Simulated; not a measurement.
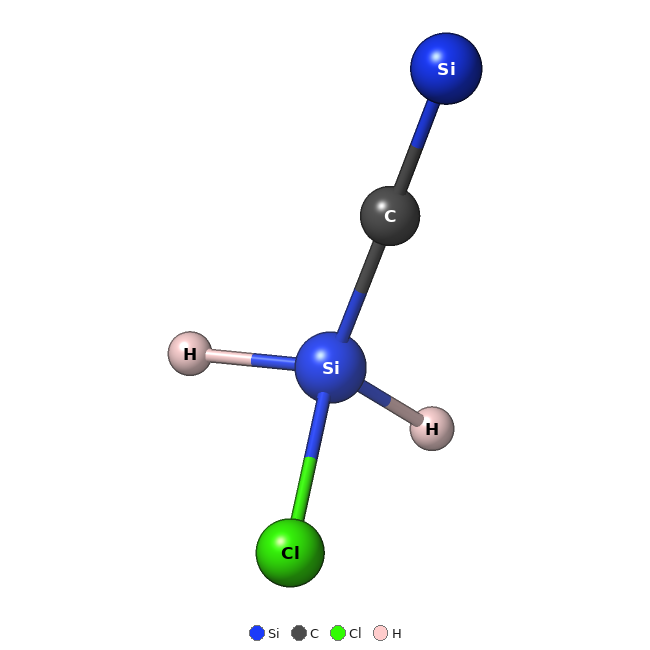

Charge −1, singlet. The computed structure is the end point of a PBE0-D4/def2-TZVPD optimisation. No frequency run is at hand to confirm it as a minimum. Level of theory: RKS PBE0-D4/def2-TZVPPD.

What is the HOMO energy (Kohn–Sham orbital)?

−1.59 eV.

Run time: a run of the PBE0-D4/def2-TZVPPD calculation behind this (6 atoms in its input) took 5.5 s (wall time) on 2 threads of Arm Neoverse V2. The host was shared, and the program was a development build.
